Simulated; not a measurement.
# Ba on Mo(110): the work function

The potential energy of an electron, averaged over planes parallel to the surface, for a clean slab of Mo(110) and one with Ba on its upper face (PBEsol). Zero is each slab's Fermi level.

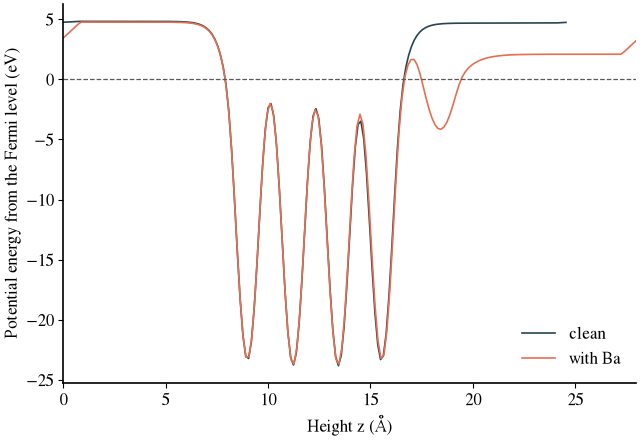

There is one Ba atom to 28.1 Å² of surface. Ba lowers the work function of the covered face from 4.68 to 2.09 eV; the bare lower face of the same slab stays at 4.76 eV. A drop means that the layer carries a dipole with its positive end outwards, of 0.40 e Å for each adsorbate. The slopes at the cell's edges are the counter-step of the dipole correction.

Values given without a source come from calculations.

Measured cost of the runs behind these results (PBEsol, cutoff 420 eV), all on 4 threads of Arm Neoverse V2, shared host:

| run | formula | atoms | k-mesh | wall time |
| --- | --- | --- | --- | --- |
| relaxation of atoms | Mo | 4 | 12×12×1 | 29 s |
| relaxation of atoms and DOS | BaMo16 | 17 | 6×6×1 | 9.1 min |
